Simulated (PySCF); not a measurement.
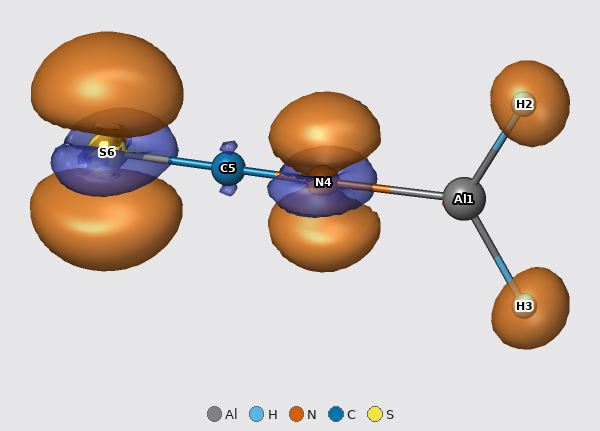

Figure 1: AlH2(NCS) (CH$_{2}$AlNS). Fukui function f⁻ = ρ(N) − ρ(N−1) at fixed geometry, surfaces at ±0.03 e/Å³ (orange positive, blue negative).

PySCF calculation, TPSSh/6-31+G*, gas phase; geometry: GFN2-xTB. No frequency check shows the geometry to be a minimum. GFN2-xTB bond lengths at metals and heavier atoms can be off by up to 0.1 Å and shapes distorted, which carries into these values.

Coordinates in Å:

```
Al1     -2.3106   -0.0004   -0.0043
H2      -3.0597   -1.3507   -0.0188
H3      -3.0734    1.3197   -0.0203
N4      -0.5208    0.0071    0.0197
C5       0.6838    0.0035    0.0085
S6       2.2321   -0.0022   -0.0059
```

Which atoms respond most to the removal of an electron?

f⁻ (Hirshfeld-condensed) is largest on S6 (0.45); the vertical ionisation energy is 9.41 eV. Condensed values hint at sites of electrophilic attack but needn't mark the atom that reacts. Orbital relaxation makes it negative in places (0.12 e in all).

The PySCF run behind this (6 atoms in its input) took 5.8 min on one thread of Arm Neoverse N1. The host was shared with other jobs.
